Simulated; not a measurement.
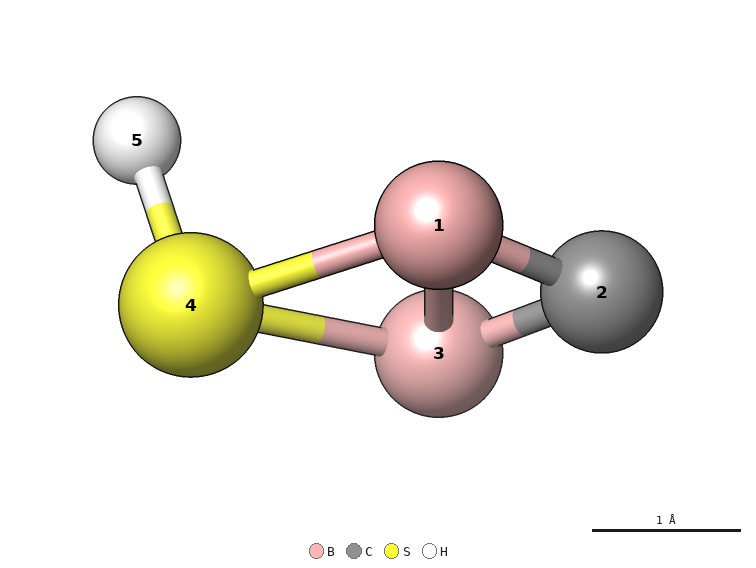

State: charge +1, singlet. The computed structure is the end point of a PBE0-D4/def2-TZVP optimisation. No frequency run is at hand to confirm it as a minimum.

Which atoms are bonded, and how long are the bonds?

```tsv
bond	length (Å)
B1–C2	1.372
B1–B3	1.631
B1–S4	1.867
C2–B3	1.372
B3–S4	1.867
S4–H5	1.361
```

Cost: the PBE0-D4/def2-TZVP run behind this (5 atoms in its input) took 11 s (wall time) on 2 threads of Arm Neoverse V2. The host was shared with other jobs. The program was a development build.
